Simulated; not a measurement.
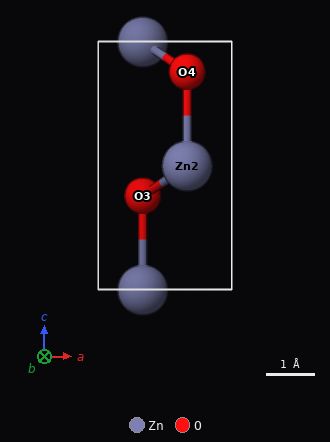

Figure 1. The structure as given in the input (ball-and-stick view of the cell of the calculation, along the b axis; atoms are numbered from 1 in the order of the input). Near neighbours in the crystal (not all of them lie inside the picture): Zn has 4 O at 1.97 to 1.98 Å; O has 4 Zn at 1.97 to 1.98 Å.

Single-point calculation of ZnO

The run: single-point calculation of ZnO (P6₃mc, 4 atoms in the cell). Method and program: DFT, r2SCAN, plane waves, PAW, no spin polarisation.

The structure was built on a prototype by a generator. The run did not end well. The geometry comes from this level: r2SCAN. Figures and captions count atoms from 1; the log counts them from 0 in places.

**The input**
```yaml
crystal:
  lattice:
    - [3.2353408598, 0.0, 0.0]
    - [-1.6176704299, 2.8018873745, 0.0]
    - [0.0, 0.0, 5.2109518167]
  atoms:
    - { symbol: Zn, position: [0.3333333333, 0.6666666667, -0.0023477537] }
    - { symbol: Zn, position: [0.6666666667, 0.3333333333, 0.4976522463] }
    - { symbol: O, position: [0.3333333333, 0.6666666667, 0.3773477537] }
    - { symbol: O, position: [0.6666666667, 0.3333333333, 0.8773477537] }
kpoints:
  mp_grid: { grid: [6, 6, 4] }
hamiltonian:
  xc: r2scan
scf:
  occupations: { method: fixed }
  n_extra_bands: 5
  max_iter: 3
output:
  forces: true
  stress: true
  eigenvalues: true
```

Run as:
```bash
dft run input.yaml --threads 4 --pin off --max-ram 3686MiB --backend cpu --events-out ev --progress --plain --runs-dir out
```

**Log**
```
scf.n_extra_bands = 5 over 18 filled bands (N_el = 36.0): the run solves 23 bands
Engine: dft, x86_64-unknown-linux-gnu
Pseudopotentials: kind: paw
Pseudopotential: Zn, paw, valence charge 12, recommended cutoff 500 eV (meta_gga), Zn.paw
Pseudopotential: O, paw, valence charge 6, recommended cutoff 500 eV (meta_gga), O.paw
Functional definition: r2SCAN
  parameter k0 = 0.174
  parameter k1 = 0.065
  parameter a1 = 4.9479
  exchange = r2scan_x(k0 = k0, k1 = k1, a1 = a1)
  correlation = r2scan_c
Crystal: 4 atoms, lattice volume = 47.238 Å³
Basis set: ecut = 500 eV, 1165 PW (Γ), exchange–correlation on 96×96×160 points (64 copies of the dense FFT grid, shifted against one another)
Bands: 23, of which v1, the nominal top of the filled ones, is band 18 counted from 1 (17 counted from 0)
Symmetry: 12 space group operations
Space group: P63mc (ITA 186), of the structure as read, at distance tolerance 3.6e-5 Å
k-points: 21 of 144 (time reversal used)
Non-local potential: Zn, projectors of the file, l = 0: 2, l = 1: 2, l = 2: 3, l = 3: 1
Non-local potential: O, projectors of the file, l = 0: 2, l = 1: 2, l = 2: 1
PAW form: soft (Blöchl's): semilocal exchange-correlation on the pseudo side does not see the compensation charge
PAW frozen core: Zn, regenerated for the run's functional (the file was generated under x = pbe(κ = 0.804, μ = 0.2195149727645171), c = pbe(β = 0.06672455060314922))
PAW frozen core: O, regenerated for the run's functional (the file was generated under x = pbe(κ = 0.804, μ = 0.2195149727645171), c = pbe(β = 0.06672455060314922))
PAW one-centre angular grid: Zn, 590 points (default); XC on 261 of its mesh's 2673 points in the sphere
PAW one-centre angular grid: O, 302 points (default); XC on 160 Gauss nodes
Initial density: superposition of atomic densities (neutral atoms: chi_scale 0, normalization atom), corrected by the library's trained network
Initial wavefunctions: pseudopotential atomic-orbital guess
Functional: x = r2scan, c = r2scan; τ floored in thin density (d = 2e-4 eV/Å³)
SCF iter   1: F=—  HF=-7789.831627 eV  |F-HF|=—  |Δ(HF+E_count)|=         —  Δρ=2.03e-2  dr2=9.48e-2  dr2_τ=1.00e-1  ethr=1.77e-3  ⟨swp⟩=6.1  Hψ=4861  notcnv=0
preconditioner: auto → Resta (q_TF=auto, 2.608 Å⁻¹)  ε∞=6.0  [insulator: Δε(μ)=1.381 eV  Ē_g=14.497 eV  n_scr=22 (ndim 8)  ℏωp=32.4 eV  f_vac=0.033  ε∞_Penn≈6.0]
SCF iter   2: F=—  HF=-7789.855085 eV  |F-HF|=—  |Δ(HF+E_count)|=   2.35e-2  Δρ=4.99e-3  dr2=9.74e-3  dr2_τ=6.73e-4  ethr=2.63e-4  ⟨swp⟩=5.3  Hψ=3425  notcnv=0
SCF iter   3: F=—  HF=-7789.852489 eV  |F-HF|=—  |Δ(HF+E_count)|=   2.60e-3  Δρ=4.75e-3  dr2=5.29e-3  dr2_τ=2.24e-4  ethr=2.70e-5  ⟨swp⟩=4.1  Hψ=3057  notcnv=0
Error: did not converge after 3 iterations: dr2 = 5.29e-3 (threshold 1.00e-7), under the density mixer `msr1`, which `scf.mixing.algorithm: auto` chose by the deck's other keys (type `scf.mixing.algorithm: msr1` to keep it); at k-index 0, counted from 0 in this SCF's own list of k-points, the highest band that the last eigensolve's fill by count filled, 6.927263 eV, and the lowest that it left empty, 8.192719 eV, lay 1.265e0 eV apart, the closest at any k-point: where those lie closer than the levels still move from one iteration to the next, and no symmetry of the run holds them equal, such a fill need not settle, and opposed starting moments at zero total moment, or else a narrow smearing, may settle it (`scf.occupations.method`, Limitations, in the input reference); raise `scf.max_iter`, which need not help a stalled SCF, or adjust the mixing (`scf.mixing`) or, under a smearing, its width (`scf.occupations.width`, in either direction: another width is another result); this SCF holds its density and magnetisation to the symmetry operations that it keeps, and cannot end on a state that breaks one of them: if the state sought breaks one, re-run with `crystal.symmetry.detect: false`, without `crystal.symmetry.time_reversal: true`, on a non-collinear deck whose state breaks time reversal, with `crystal.symmetry.time_reversal: false` beside it (there exact exchange or a DFT+U term alone can polarise the run; a magnetic state wants starting moments), where the deck allows it (that run may end on another state, and need not converge either); this run sums exchange and correlation on more points than the dense box has (`basis.xc_grid`), where a deck that converges on the dense box may not converge: try another level (where the key is left out runs that use forces, runs that use the stress, dielectric runs by a finite field, finite-displacement phonons, runs of phonons.displacement_patterns under a GGA or a meta-GGA, phonons by method: dfpt, dielectric runs by the response, runs on support functions, runs on PAW files under a meta-GGA or a hybrid on one, runs at kind: all_electron or under a hybrid on a GGA, runs under a text's formulas of a gradient, and runs on PAW files that evaluate rPW86 or Becke's exchange or LYP's correlation can take a finer level, which can go by the root key accuracy; a number is taken as typed), or, where it is served, `1`, the dense box, on which forces and the stress change with where the atoms sit on the grid; a lower level also moves a field's Born charges, by the response (dielectric, § Limitations, in the input reference) or by a finite field; under a meta-GGA, try another mixer (`scf.mixing.algorithm: anderson` or `broyden`); mind that the stability of the state on which such a run converges can go unchecked at the default of `scf.lower_state_search`; see `basis.xc_grid`, Limitations — the other mixer that `auto` picks from is left to try (`scf.mixing.algorithm: broyden`); it can need more iterations, either can converge an SCF that the other leaves open, and the two can end on different states; the input reference at `scf.mixing.algorithm` says more, and from which start to try it
```

**What the run reported**

| quantity | value |
| --- | --- |
| outcome | not converged |
| space group (tolerance 0.01 Å) | P6₃mc (186) |
| hardware | 4 threads of an x86-64 CPU, shared host |
| wall time | 1.3 s (CPU time 4.1 s) |
| peak memory | 0.5 GiB |

Some settings of this run were drawn to be unusual or wrong. The run did not converge: “did not converge after 3 iterations: dr2 = 5.29e-3 (threshold 1.00e-7), under the density mixer `msr1`, which `scf.mixing.algorithm: auto` chose by the deck's other keys (type `scf.mixing.algorithm: msr1` to keep it) …” Its last values are not results.
